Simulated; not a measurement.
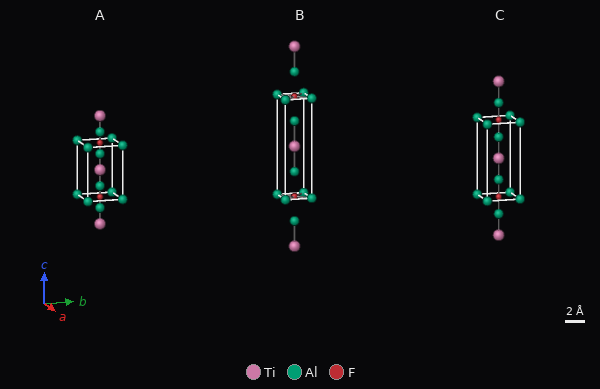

3 geometries from one relaxation of a crystal of TiAl$_{3}$F (a generated structure, set up in P4/mmm) (coarse preliminary run), in shuffled order. The picture is a ball-and-stick view of the cell of the calculation, seen slightly off an axis.

Method: DFT PBE, scalar-relativistic, plane waves, PAW. Settings: plane-wave cutoff 420 eV; k-point mesh 4 × 4 × 4; occupations gaussian; smearing width 0.1 eV; collinear spin; cell and atoms relaxed; force threshold 0.04 eV/Å; at most 70 steps.

**Put them in the order of the run, from the start to the converged end.**

A, C, B. They are steps 0, 9, 27, at +33.399 eV per cell of the calculation, +3.782 eV per cell of the calculation relative to the last. Over 24 accepted moves (27 points after the start) the energy falls by 33.399 eV per cell of the calculation. Largest force component: 53 eV/Å at the start, 0.01 eV/Å at the end. The pressure goes from 135.16 to 0.02 GPa. At 3 points the geometry stayed and the basis and grid were re-selected for the new cell (energy shift of 1.550 eV per cell of the calculation at most each time). The largest moves relative to the cell, 0.48 Å, are those of Al atoms. Ti and F stay in place. The drawn cell changes as follows: a = b 3.836 → 2.916 Å (−24.0 %), c 5.830 → 10.778 Å (+84.9 %); the volume changes by +6.9 %. Near-neighbour distances that change, for instance: Al–Al 2.349 → 5.310 Å, F–Ti 2.915 → 5.389 Å, Al–F 1.175 → 2.655 Å, Al–Ti 1.740 → 2.734 Å. New bonds form: Al–F (2.71 → 2.06 Å). Bonds break: Al–Al (2.35 → 5.31 Å), Al–F (1.17 → 2.65 Å). The space group stays P4/mmm (No. 123). The run may lie on a higher electronic state than the lowest, so the end point isn't shown to be the ground-state structure.

Limits of the set-up: the k-point mesh is coarse for a cell with partly filled bands.

Timing: the PBE cell relaxation behind this (5 atoms in its input) needed 3.8 min (wall time) on one thread of Intel Xeon Platinum 8259CL (Skylake/Cascade Lake), with a peak memory of 0.52 GiB. The command was `dft run input.yaml --threads 1 --pin off --max-ram 2560MiB --backend cpu --events-out ev --progress --plain --runs-dir out`. The host was shared, and the program was a development build.
